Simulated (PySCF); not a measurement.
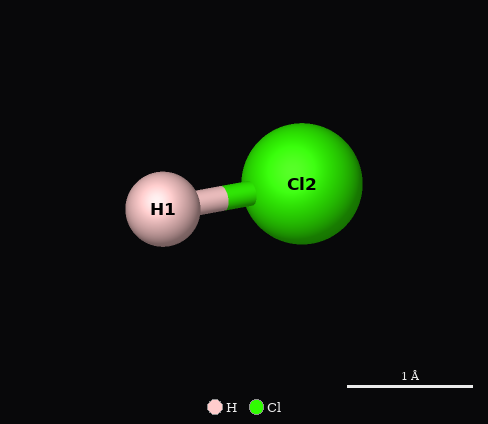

The atoms are numbered. The computed structure is the end point of a PBE0-D4/def2-TZVP optimisation. No frequency run is at hand to confirm it as a minimum.

Give the bond lengths.

```tsv
bond	length (Å)
H1–Cl2	1.279
```

Timing: the PBE0-D4/def2-TZVP relaxation behind this (2 atoms in its input) took 1.7 s of wall time on 4 threads of Arm Neoverse V2. The host was shared with other jobs, which can slow a run.
